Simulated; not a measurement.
**Run report: HfHOF3, molecular dynamics (part 1 of 3)**

System: HfHOF3.
Method: RKS B3LYP-D4/def2-SVP.

It belongs to a series of runs on one base structure; here: dynamics from the start. Figures and captions count atoms from 1; the log counts them from 0 in places.

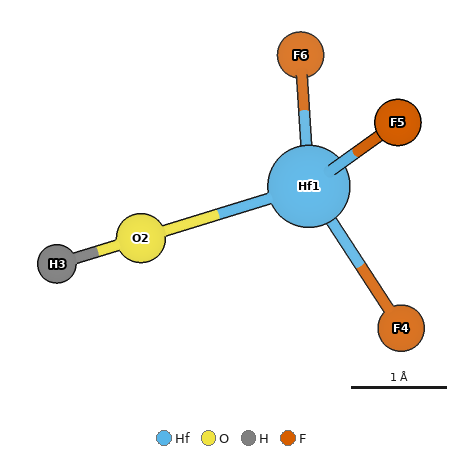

The structure as given in the input (ball-and-stick view, seen at a tilt; atoms are numbered from 1 in the order of the input). Sticks mark near contacts. Bond lengths as drawn: F–Hf 1.92 Å, Hf–O 1.92 Å and H–O 0.96 Å.

**Input**
```yaml
crystal:
  periodic: [false, false, false]
  atoms:
    - { symbol: Hf, position_ang: [-0.08548, -0.026329, -0.047725] }
    - { symbol: O, position_ang: [-0.353151, -0.108704, 1.847165] }
    - { symbol: H, position_ang: [-0.487866, -0.151764, 2.794605] }
    - { symbol: F, position_ang: [1.792402, -0.001152, -0.446374] }
    - { symbol: F, position_ang: [-0.893717, 1.563884, -0.75761] }
    - { symbol: F, position_ang: [-0.879788, -1.557335, -0.890862] }
basis:
  gaussian: { orbitals: def2-SVP }
hamiltonian:
  xc: b3lyp
  dispersion: d4
md:
  timestep: 0.5
  n_steps: 105
  ensemble: nvt_langevin
  temperature: 300.0
  initial_velocities: maxwell_boltzmann
  seed: 891519
  friction: 0.05
  temperature_schedule:
    - { n_steps: 25, end_temperature: 300.0 }
    - { n_steps: 79, end_temperature: 75.0 }
```

Hardware: 1 thread of Intel Xeon @ 2.50GHz (Skylake/Cascade Lake), 32 GiB of memory available, shared host.

Launch command:
```bash
dft run input.yaml --threads 1 --pin off --max-ram 2048MiB --backend cpu --events-out ev --progress --plain --runs-dir out
```

**Output**
```
Engine: dft, x86_64-unknown-linux-gnu
Functional definition: B3LYP
  parameter a0 = 0.2
  parameter ax = 0.72
  parameter ac = 0.81
  exchange = (1 - a0 - ax)*slater_x + ax*b88_x + a0*exact_x
  correlation = (1 - ac)*vwn_rpa_c + ac*lyp_c
948 factors; integrals over basis functions are off by at most 3.9e-4 eV
mean field evaluation 1: about -11510.8662 eV, gradient 8.1e1 eV
mean field evaluation 2: about -11457.7153 eV, gradient 1.9e2 eV
mean field evaluation 4: about -11521.7759 eV, gradient 8.5e0 eV
mean field evaluation 8: about -11521.9345 eV, gradient 3.3e-1 eV
mean field evaluation 16: about -11521.9347 eV, gradient 2.9e-5 eV
mean field -11521.93466888 eV, -423.4232892336 hartree, gradient 2.9e-5 eV, S^2 0.000000; 0 other end points of the search recorded, 0 dependent functions left out
the calculation of the forces begins
reference -11521.93496627 eV, -423.4233001625 hartree; 24, 24 occupied and 69, 69 virtual orbitals, 948 factors
md step     0: t =     0.00 fs  T =   250.0 K (target 300.0 K)  F+E_penalty+E_count = -11522.07783629 eV  E_kin = 0.193890 eV  (26 SCF iters)
these checks for a lower state are left out or cut short: starts, cluster_reference, orbital_swaps, neighbouring_geometries, increment
948 factors; integrals over basis functions are off by at most 4.0e-4 eV
mean field -11521.93350617 eV, -423.4232465045 hartree, gradient 5.9e-6 eV, S^2 0.000000; 0 other end points of the search recorded, 0 dependent functions left out
the calculation of the forces begins
reference -11521.93380340 eV, -423.4232574276 hartree; 24, 24 occupied and 69, 69 virtual orbitals, 948 factors
md step     1: t =     0.50 fs  T =   251.0 K (target 300.0 K)  F+E_penalty+E_count = -11522.07678389 eV  E_kin = 0.194691 eV  (31 SCF iters, 3 dispersion substeps)
[... from here on the SCF iterations and repeated set-up lines of each step are left out, up to the last step ...]
md step     2: t =     1.00 fs  T =   273.1 K (target 300.0 K)  F+E_penalty+E_count = -11522.07382263 eV  E_kin = 0.211779 eV  (31 SCF iters, 3 dispersion substeps)
md step     3: t =     1.50 fs  T =   296.8 K (target 300.0 K)  F+E_penalty+E_count = -11522.06885140 eV  E_kin = 0.230177 eV  (31 SCF iters, 3 dispersion substeps)
md step     4: t =     2.00 fs  T =   350.7 K (target 300.0 K)  F+E_penalty+E_count = -11522.06136655 eV  E_kin = 0.272012 eV  (31 SCF iters, 3 dispersion substeps)
md step     5: t =     2.50 fs  T =   308.5 K (target 300.0 K)  F+E_penalty+E_count = -11522.05352223 eV  E_kin = 0.239294 eV  (31 SCF iters, 3 dispersion substeps)
md step     6: t =     3.00 fs  T =   286.9 K (target 300.0 K)  F+E_penalty+E_count = -11522.04936736 eV  E_kin = 0.222475 eV  (31 SCF iters, 3 dispersion substeps)
md step     7: t =     3.50 fs  T =   289.1 K (target 300.0 K)  F+E_penalty+E_count = -11522.04679752 eV  E_kin = 0.224192 eV  (31 SCF iters, 3 dispersion substeps)
md step     8: t =     4.00 fs  T =   318.2 K (target 300.0 K)  F+E_penalty+E_count = -11522.04186430 eV  E_kin = 0.246796 eV  (32 SCF iters, 3 dispersion substeps)
md step     9: t =     4.50 fs  T =   308.8 K (target 300.0 K)  F+E_penalty+E_count = -11522.03468423 eV  E_kin = 0.239520 eV  (31 SCF iters, 3 dispersion substeps)
md step    10: t =     5.00 fs  T =   352.2 K (target 300.0 K)  F+E_penalty+E_count = -11522.02630250 eV  E_kin = 0.273128 eV  (31 SCF iters, 3 dispersion substeps)
md step    11: t =     5.50 fs  T =   331.5 K (target 300.0 K)  F+E_penalty+E_count = -11522.01573977 eV  E_kin = 0.257077 eV  (31 SCF iters, 3 dispersion substeps)
md step    12: t =     6.00 fs  T =   336.4 K (target 300.0 K)  F+E_penalty+E_count = -11522.00406679 eV  E_kin = 0.260884 eV  (31 SCF iters, 3 dispersion substeps)
md step    13: t =     6.50 fs  T =   360.3 K (target 300.0 K)  F+E_penalty+E_count = -11521.99241331 eV  E_kin = 0.279470 eV  (31 SCF iters, 3 dispersion substeps)
md step    14: t =     7.00 fs  T =   333.9 K (target 300.0 K)  F+E_penalty+E_count = -11521.98319597 eV  E_kin = 0.258985 eV  (31 SCF iters, 3 dispersion substeps)
md step    15: t =     7.50 fs  T =   293.1 K (target 300.0 K)  F+E_penalty+E_count = -11521.97620316 eV  E_kin = 0.227329 eV  (31 SCF iters, 3 dispersion substeps)
md step    16: t =     8.00 fs  T =   290.3 K (target 300.0 K)  F+E_penalty+E_count = -11521.96704005 eV  E_kin = 0.225121 eV  (28 SCF iters, 3 dispersion substeps)
md step    17: t =     8.50 fs  T =   297.5 K (target 300.0 K)  F+E_penalty+E_count = -11521.95512094 eV  E_kin = 0.230723 eV  (31 SCF iters, 3 dispersion substeps)
md step    18: t =     9.00 fs  T =   334.5 K (target 300.0 K)  F+E_penalty+E_count = -11521.94183803 eV  E_kin = 0.259413 eV  (31 SCF iters, 3 dispersion substeps)
md step    19: t =     9.50 fs  T =   269.9 K (target 300.0 K)  F+E_penalty+E_count = -11521.92761203 eV  E_kin = 0.209317 eV  (31 SCF iters, 3 dispersion substeps)
md step    20: t =    10.00 fs  T =   244.8 K (target 300.0 K)  F+E_penalty+E_count = -11521.91639989 eV  E_kin = 0.189887 eV  (31 SCF iters, 3 dispersion substeps)
md step    21: t =    10.50 fs  T =   226.3 K (target 300.0 K)  F+E_penalty+E_count = -11521.91107701 eV  E_kin = 0.175494 eV  (31 SCF iters, 3 dispersion substeps)
md step    22: t =    11.00 fs  T =   232.0 K (target 300.0 K)  F+E_penalty+E_count = -11521.91393967 eV  E_kin = 0.179903 eV  (31 SCF iters, 3 dispersion substeps)
md step    23: t =    11.50 fs  T =   220.8 K (target 300.0 K)  F+E_penalty+E_count = -11521.92076035 eV  E_kin = 0.171274 eV  (31 SCF iters, 3 dispersion substeps)
md step    24: t =    12.00 fs  T =   175.9 K (target 300.0 K)  F+E_penalty+E_count = -11521.92498213 eV  E_kin = 0.136397 eV  (31 SCF iters, 3 dispersion substeps)
md step    25: t =    12.50 fs  T =   194.4 K (target 300.0 K)  F+E_penalty+E_count = -11521.92587830 eV  E_kin = 0.150759 eV  (31 SCF iters, 3 dispersion substeps)
md step    26: t =    13.00 fs  T =   182.0 K (target 298.6 K)  F+E_penalty+E_count = -11521.92287235 eV  E_kin = 0.141134 eV  (31 SCF iters, 3 dispersion substeps)
md step    27: t =    13.50 fs  T =   202.6 K (target 295.7 K)  F+E_penalty+E_count = -11521.91701592 eV  E_kin = 0.157096 eV  (31 SCF iters, 3 dispersion substeps)
md step    28: t =    14.00 fs  T =   208.1 K (target 292.9 K)  F+E_penalty+E_count = -11521.91074223 eV  E_kin = 0.161366 eV  (31 SCF iters, 3 dispersion substeps)
md step    29: t =    14.50 fs  T =   173.2 K (target 290.0 K)  F+E_penalty+E_count = -11521.90706915 eV  E_kin = 0.134352 eV  (31 SCF iters, 3 dispersion substeps)
md step    30: t =    15.00 fs  T =   185.8 K (target 287.2 K)  F+E_penalty+E_count = -11521.90868399 eV  E_kin = 0.144086 eV  (31 SCF iters, 3 dispersion substeps)
md step    31: t =    15.50 fs  T =   194.9 K (target 284.3 K)  F+E_penalty+E_count = -11521.91258854 eV  E_kin = 0.151134 eV  (31 SCF iters, 3 dispersion substeps)
md step    32: t =    16.00 fs  T =   188.2 K (target 281.5 K)  F+E_penalty+E_count = -11521.91562654 eV  E_kin = 0.145988 eV  (31 SCF iters, 3 dispersion substeps)
md step    33: t =    16.50 fs  T =   153.9 K (target 278.6 K)  F+E_penalty+E_count = -11521.91902367 eV  E_kin = 0.119396 eV  (31 SCF iters, 3 dispersion substeps)
md step    34: t =    17.00 fs  T =   175.0 K (target 275.8 K)  F+E_penalty+E_count = -11521.92090066 eV  E_kin = 0.135734 eV  (31 SCF iters, 3 dispersion substeps)
md step    35: t =    17.50 fs  T =   184.2 K (target 272.9 K)  F+E_penalty+E_count = -11521.91989230 eV  E_kin = 0.142849 eV  (28 SCF iters, 3 dispersion substeps)
md step    36: t =    18.00 fs  T =   133.7 K (target 270.1 K)  F+E_penalty+E_count = -11521.91992688 eV  E_kin = 0.103658 eV  (31 SCF iters, 3 dispersion substeps)
md step    37: t =    18.50 fs  T =   127.3 K (target 267.2 K)  F+E_penalty+E_count = -11521.92403660 eV  E_kin = 0.098743 eV  (32 SCF iters, 3 dispersion substeps)
md step    38: t =    19.00 fs  T =   146.8 K (target 264.4 K)  F+E_penalty+E_count = -11521.93125510 eV  E_kin = 0.113856 eV  (31 SCF iters, 3 dispersion substeps)
md step    39: t =    19.50 fs  T =   169.4 K (target 261.6 K)  F+E_penalty+E_count = -11521.93949194 eV  E_kin = 0.131343 eV  (32 SCF iters, 3 dispersion substeps)
md step    40: t =    20.00 fs  T =   173.6 K (target 258.7 K)  F+E_penalty+E_count = -11521.94820737 eV  E_kin = 0.134623 eV  (31 SCF iters, 3 dispersion substeps)
md step    41: t =    20.50 fs  T =   176.4 K (target 255.9 K)  F+E_penalty+E_count = -11521.95626668 eV  E_kin = 0.136791 eV  (31 SCF iters, 3 dispersion substeps)
md step    42: t =    21.00 fs  T =   193.3 K (target 253.0 K)  F+E_penalty+E_count = -11521.96279026 eV  E_kin = 0.149898 eV  (31 SCF iters, 3 dispersion substeps)
md step    43: t =    21.50 fs  T =   192.3 K (target 250.2 K)  F+E_penalty+E_count = -11521.96879166 eV  E_kin = 0.149103 eV  (31 SCF iters, 3 dispersion substeps)
md step    44: t =    22.00 fs  T =   212.1 K (target 247.3 K)  F+E_penalty+E_count = -11521.97488435 eV  E_kin = 0.164521 eV  (31 SCF iters, 3 dispersion substeps)
md step    45: t =    22.50 fs  T =   205.6 K (target 244.5 K)  F+E_penalty+E_count = -11521.98088643 eV  E_kin = 0.159479 eV  (31 SCF iters, 3 dispersion substeps)
md step    46: t =    23.00 fs  T =   241.7 K (target 241.6 K)  F+E_penalty+E_count = -11521.98800111 eV  E_kin = 0.187427 eV  (31 SCF iters, 3 dispersion substeps)
md step    47: t =    23.50 fs  T =   271.6 K (target 238.8 K)  F+E_penalty+E_count = -11521.99552548 eV  E_kin = 0.210648 eV  (31 SCF iters, 3 dispersion substeps)
md step    48: t =    24.00 fs  T =   277.0 K (target 235.9 K)  F+E_penalty+E_count = -11522.00194473 eV  E_kin = 0.214848 eV  (32 SCF iters, 3 dispersion substeps)
md step    49: t =    24.50 fs  T =   241.0 K (target 233.1 K)  F+E_penalty+E_count = -11522.00675572 eV  E_kin = 0.186873 eV  (31 SCF iters, 3 dispersion substeps)
md step    50: t =    25.00 fs  T =   259.3 K (target 230.2 K)  F+E_penalty+E_count = -11522.01208093 eV  E_kin = 0.201137 eV  (32 SCF iters, 3 dispersion substeps)
md step    51: t =    25.50 fs  T =   294.4 K (target 227.4 K)  F+E_penalty+E_count = -11522.01737670 eV  E_kin = 0.228342 eV  (32 SCF iters, 3 dispersion substeps)
md step    52: t =    26.00 fs  T =   306.1 K (target 224.5 K)  F+E_penalty+E_count = -11522.02227990 eV  E_kin = 0.237412 eV  (32 SCF iters, 3 dispersion substeps)
md step    53: t =    26.50 fs  T =   312.1 K (target 221.7 K)  F+E_penalty+E_count = -11522.02710188 eV  E_kin = 0.242047 eV  (28 SCF iters, 3 dispersion substeps)
md step    54: t =    27.00 fs  T =   313.2 K (target 218.8 K)  F+E_penalty+E_count = -11522.03140085 eV  E_kin = 0.242942 eV  (32 SCF iters, 3 dispersion substeps)
md step    55: t =    27.50 fs  T =   317.6 K (target 216.0 K)  F+E_penalty+E_count = -11522.03673000 eV  E_kin = 0.246345 eV  (31 SCF iters, 3 dispersion substeps)
md step    56: t =    28.00 fs  T =   328.3 K (target 213.1 K)  F+E_penalty+E_count = -11522.04353772 eV  E_kin = 0.254626 eV  (31 SCF iters, 3 dispersion substeps)
md step    57: t =    28.50 fs  T =   379.2 K (target 210.3 K)  F+E_penalty+E_count = -11522.04953607 eV  E_kin = 0.294067 eV  (31 SCF iters, 3 dispersion substeps)
md step    58: t =    29.00 fs  T =   359.4 K (target 207.4 K)  F+E_penalty+E_count = -11522.05198047 eV  E_kin = 0.278764 eV  (32 SCF iters, 3 dispersion substeps)
md step    59: t =    29.50 fs  T =   331.4 K (target 204.6 K)  F+E_penalty+E_count = -11522.05023459 eV  E_kin = 0.257007 eV  (31 SCF iters, 3 dispersion substeps)
md step    60: t =    30.00 fs  T =   281.7 K (target 201.7 K)  F+E_penalty+E_count = -11522.04799093 eV  E_kin = 0.218479 eV  (31 SCF iters, 3 dispersion substeps)
md step    61: t =    30.50 fs  T =   292.9 K (target 198.9 K)  F+E_penalty+E_count = -11522.04817682 eV  E_kin = 0.227138 eV  (31 SCF iters, 3 dispersion substeps)
md step    62: t =    31.00 fs  T =   277.2 K (target 196.0 K)  F+E_penalty+E_count = -11522.04878705 eV  E_kin = 0.214957 eV  (32 SCF iters, 3 dispersion substeps)
md step    63: t =    31.50 fs  T =   270.2 K (target 193.2 K)  F+E_penalty+E_count = -11522.04835676 eV  E_kin = 0.209544 eV  (31 SCF iters, 3 dispersion substeps)
md step    64: t =    32.00 fs  T =   277.5 K (target 190.3 K)  F+E_penalty+E_count = -11522.04628870 eV  E_kin = 0.215191 eV  (31 SCF iters, 3 dispersion substeps)
md step    65: t =    32.50 fs  T =   283.8 K (target 187.5 K)  F+E_penalty+E_count = -11522.04271546 eV  E_kin = 0.220089 eV  (31 SCF iters, 3 dispersion substeps)
md step    66: t =    33.00 fs  T =   309.3 K (target 184.7 K)  F+E_penalty+E_count = -11522.03834407 eV  E_kin = 0.239914 eV  (31 SCF iters, 3 dispersion substeps)
md step    67: t =    33.50 fs  T =   327.9 K (target 181.8 K)  F+E_penalty+E_count = -11522.03349560 eV  E_kin = 0.254320 eV  (31 SCF iters, 3 dispersion substeps)
md step    68: t =    34.00 fs  T =   307.1 K (target 179.0 K)  F+E_penalty+E_count = -11522.02908778 eV  E_kin = 0.238151 eV  (31 SCF iters, 3 dispersion substeps)
md step    69: t =    34.50 fs  T =   273.9 K (target 176.1 K)  F+E_penalty+E_count = -11522.02524402 eV  E_kin = 0.212446 eV  (32 SCF iters, 3 dispersion substeps)
md step    70: t =    35.00 fs  T =   263.6 K (target 173.3 K)  F+E_penalty+E_count = -11522.02196542 eV  E_kin = 0.204456 eV  (31 SCF iters, 3 dispersion substeps)
md step    71: t =    35.50 fs  T =   270.5 K (target 170.4 K)  F+E_penalty+E_count = -11522.01974613 eV  E_kin = 0.209771 eV  (29 SCF iters, 3 dispersion substeps)
md step    72: t =    36.00 fs  T =   269.2 K (target 167.6 K)  F+E_penalty+E_count = -11522.01823390 eV  E_kin = 0.208765 eV  (31 SCF iters, 3 dispersion substeps)
md step    73: t =    36.50 fs  T =   269.3 K (target 164.7 K)  F+E_penalty+E_count = -11522.01625532 eV  E_kin = 0.208834 eV  (31 SCF iters, 3 dispersion substeps)
md step    74: t =    37.00 fs  T =   248.2 K (target 161.9 K)  F+E_penalty+E_count = -11522.01317996 eV  E_kin = 0.192532 eV  (32 SCF iters, 3 dispersion substeps)
md step    75: t =    37.50 fs  T =   259.8 K (target 159.0 K)  F+E_penalty+E_count = -11522.00881440 eV  E_kin = 0.201473 eV  (31 SCF iters, 3 dispersion substeps)
md step    76: t =    38.00 fs  T =   239.2 K (target 156.2 K)  F+E_penalty+E_count = -11522.00295254 eV  E_kin = 0.185528 eV  (31 SCF iters, 3 dispersion substeps)
md step    77: t =    38.50 fs  T =   245.9 K (target 153.3 K)  F+E_penalty+E_count = -11521.99718648 eV  E_kin = 0.190732 eV  (32 SCF iters, 3 dispersion substeps)
md step    78: t =    39.00 fs  T =   225.3 K (target 150.5 K)  F+E_penalty+E_count = -11521.99232492 eV  E_kin = 0.174722 eV  (31 SCF iters, 3 dispersion substeps)
md step    79: t =    39.50 fs  T =   217.2 K (target 147.6 K)  F+E_penalty+E_count = -11521.98778166 eV  E_kin = 0.168456 eV  (31 SCF iters, 3 dispersion substeps)
md step    80: t =    40.00 fs  T =   227.3 K (target 144.8 K)  F+E_penalty+E_count = -11521.98369394 eV  E_kin = 0.176264 eV  (31 SCF iters, 3 dispersion substeps)
md step    81: t =    40.50 fs  T =   209.1 K (target 141.9 K)  F+E_penalty+E_count = -11521.97959191 eV  E_kin = 0.162139 eV  (31 SCF iters, 3 dispersion substeps)
md step    82: t =    41.00 fs  T =   196.9 K (target 139.1 K)  F+E_penalty+E_count = -11521.97603277 eV  E_kin = 0.152705 eV  (31 SCF iters, 3 dispersion substeps)
md step    83: t =    41.50 fs  T =   178.2 K (target 136.2 K)  F+E_penalty+E_count = -11521.97377409 eV  E_kin = 0.138208 eV  (31 SCF iters, 3 dispersion substeps)
md step    84: t =    42.00 fs  T =   166.6 K (target 133.4 K)  F+E_penalty+E_count = -11521.97131348 eV  E_kin = 0.129201 eV  (31 SCF iters, 3 dispersion substeps)
md step    85: t =    42.50 fs  T =   189.5 K (target 130.5 K)  F+E_penalty+E_count = -11521.96842986 eV  E_kin = 0.146990 eV  (31 SCF iters, 3 dispersion substeps)
md step    86: t =    43.00 fs  T =   159.0 K (target 127.7 K)  F+E_penalty+E_count = -11521.96565402 eV  E_kin = 0.123321 eV  (31 SCF iters, 3 dispersion substeps)
md step    87: t =    43.50 fs  T =   153.6 K (target 124.8 K)  F+E_penalty+E_count = -11521.96309834 eV  E_kin = 0.119119 eV  (31 SCF iters, 3 dispersion substeps)
md step    88: t =    44.00 fs  T =   144.1 K (target 122.0 K)  F+E_penalty+E_count = -11521.96041624 eV  E_kin = 0.111795 eV  (31 SCF iters, 3 dispersion substeps)
md step    89: t =    44.50 fs  T =   142.9 K (target 119.1 K)  F+E_penalty+E_count = -11521.95758663 eV  E_kin = 0.110842 eV  (31 SCF iters, 3 dispersion substeps)
md step    90: t =    45.00 fs  T =   127.4 K (target 116.3 K)  F+E_penalty+E_count = -11521.95573381 eV  E_kin = 0.098816 eV  (28 SCF iters, 3 dispersion substeps)
md step    91: t =    45.50 fs  T =   125.2 K (target 113.4 K)  F+E_penalty+E_count = -11521.95619387 eV  E_kin = 0.097064 eV  (31 SCF iters, 3 dispersion substeps)
md step    92: t =    46.00 fs  T =   124.4 K (target 110.6 K)  F+E_penalty+E_count = -11521.95816417 eV  E_kin = 0.096480 eV  (31 SCF iters, 3 dispersion substeps)
md step    93: t =    46.50 fs  T =    99.5 K (target 107.8 K)  F+E_penalty+E_count = -11521.96008762 eV  E_kin = 0.077191 eV  (31 SCF iters, 3 dispersion substeps)
md step    94: t =    47.00 fs  T =    79.6 K (target 104.9 K)  F+E_penalty+E_count = -11521.96144015 eV  E_kin = 0.061761 eV  (32 SCF iters, 3 dispersion substeps)
md step    95: t =    47.50 fs  T =    75.4 K (target 102.1 K)  F+E_penalty+E_count = -11521.96288233 eV  E_kin = 0.058466 eV  (31 SCF iters, 3 dispersion substeps)
md step    96: t =    48.00 fs  T =    92.1 K (target 99.2 K)  F+E_penalty+E_count = -11521.96495515 eV  E_kin = 0.071417 eV  (31 SCF iters, 3 dispersion substeps)
md step    97: t =    48.50 fs  T =    87.7 K (target 96.4 K)  F+E_penalty+E_count = -11521.96753191 eV  E_kin = 0.068012 eV  (31 SCF iters, 3 dispersion substeps)
md step    98: t =    49.00 fs  T =    95.8 K (target 93.5 K)  F+E_penalty+E_count = -11521.97079678 eV  E_kin = 0.074265 eV  (31 SCF iters, 3 dispersion substeps)
md step    99: t =    49.50 fs  T =    96.7 K (target 90.7 K)  F+E_penalty+E_count = -11521.97496623 eV  E_kin = 0.075031 eV  (31 SCF iters, 3 dispersion substeps)
md step   100: t =    50.00 fs  T =   103.3 K (target 87.8 K)  F+E_penalty+E_count = -11521.98045188 eV  E_kin = 0.080117 eV  (31 SCF iters, 3 dispersion substeps)
md step   101: t =    50.50 fs  T =    99.4 K (target 85.0 K)  F+E_penalty+E_count = -11521.98619624 eV  E_kin = 0.077070 eV  (31 SCF iters, 3 dispersion substeps)
md step   102: t =    51.00 fs  T =   104.8 K (target 82.1 K)  F+E_penalty+E_count = -11521.99145826 eV  E_kin = 0.081299 eV  (31 SCF iters, 3 dispersion substeps)
md step   103: t =    51.50 fs  T =   119.2 K (target 79.3 K)  F+E_penalty+E_count = -11521.99646152 eV  E_kin = 0.092412 eV  (31 SCF iters, 3 dispersion substeps)
md step   104: t =    52.00 fs  T =   145.3 K (target 76.4 K)  F+E_penalty+E_count = -11522.00160222 eV  E_kin = 0.112698 eV  (31 SCF iters, 3 dispersion substeps)
these checks for a lower state are left out or cut short: starts, cluster_reference, orbital_swaps, neighbouring_geometries, increment
948 factors; integrals over basis functions are off by at most 3.8e-4 eV
mean field -11521.86380269 eV, -423.4206849492 hartree, gradient 6.6e-6 eV, S^2 0.000000; 0 other end points of the search recorded, 0 dependent functions left out
the calculation of the forces begins
reference -11521.86410147 eV, -423.4206959291 hartree; 24, 24 occupied and 69, 69 virtual orbitals, 948 factors
948 factors; integrals over basis functions are off by at most 3.8e-4 eV
mean field -11521.86380269 eV, -423.4206849492 hartree, gradient 6.6e-6 eV, S^2 0.000000; 1 other end points of the search recorded, 0 dependent functions left out
the calculation of the forces begins
reference -11521.86410147 eV, -423.4206959291 hartree; 24, 24 occupied and 69, 69 virtual orbitals, 948 factors
md step   105: t =    52.50 fs  T =   163.0 K (target 75.0 K)  F+E_penalty+E_count = -11522.00707396 eV  E_kin = 0.126394 eV  (28 SCF iters, 3 dispersion substeps)
```

Timing: the B3LYP-D4/def2-SVP dynamics run behind this (6 atoms in its input) took 15 min on one thread of Intel Xeon Platinum 8259CL (Skylake/Cascade Lake). The machine was shared with other jobs. The program was a development build.
